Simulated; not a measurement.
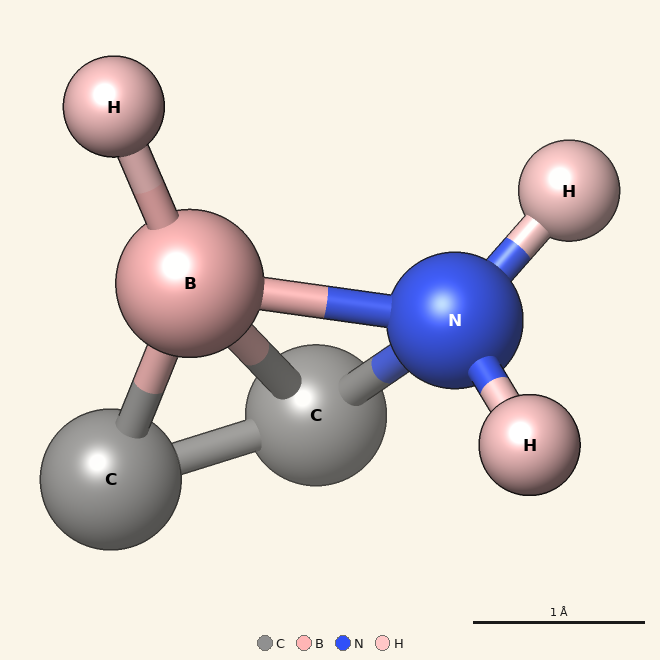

Atoms fade into the background with distance from the viewer. The species is neutral and a spin doublet. The geometry was computed by an optimisation with PBE-D4/def2-SVP. No frequency run is at hand to confirm it as a minimum. Masses are those of the most abundant isotopes; constants are for the rigid equilibrium geometry.

What kind of rotor is it, and what are its rotational constants in GHz?

Answer. An asymmetric top (C1): A = 20.7, B = 11.2, C = 8.10 GHz. Ray's parameter κ is −0.50, nearer the prolate limit.

Run time: the calculation behind this (7 atoms in its input) needed 32 s of wall time on 2 threads of Arm Neoverse V1. The host was shared, and the program was a development build.
